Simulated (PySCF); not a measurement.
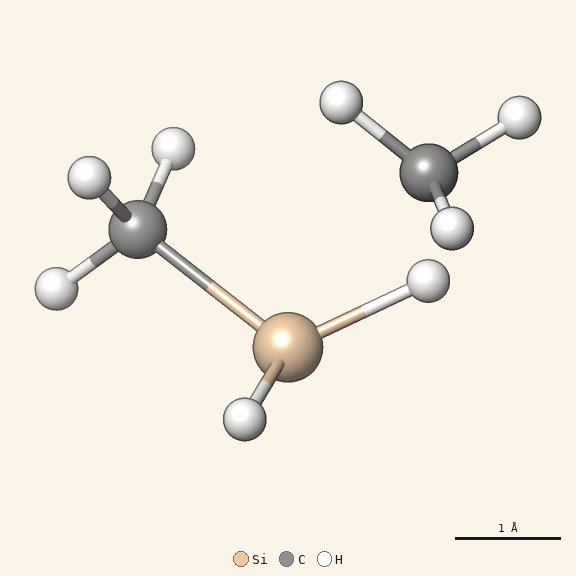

Figure made from data computed with PySCF.

Ball-and-stick drawing of a structure.

Geometry: start.

Description:

The species is C₂H₈Si. Judged by distances it falls into 2 fragments: CH5Si, CH3. Coordination: 1 Si trigonal pyramidal; 1 C trigonal pyramidal; 1 C tetrahedral.

Timing: a run of the PBE0-D4/def2-SVP calculation behind this (11 atoms in its input) took 97 s (wall time) on 4 threads of Arm Neoverse V2. The host was shared with other jobs, which can slow a run.
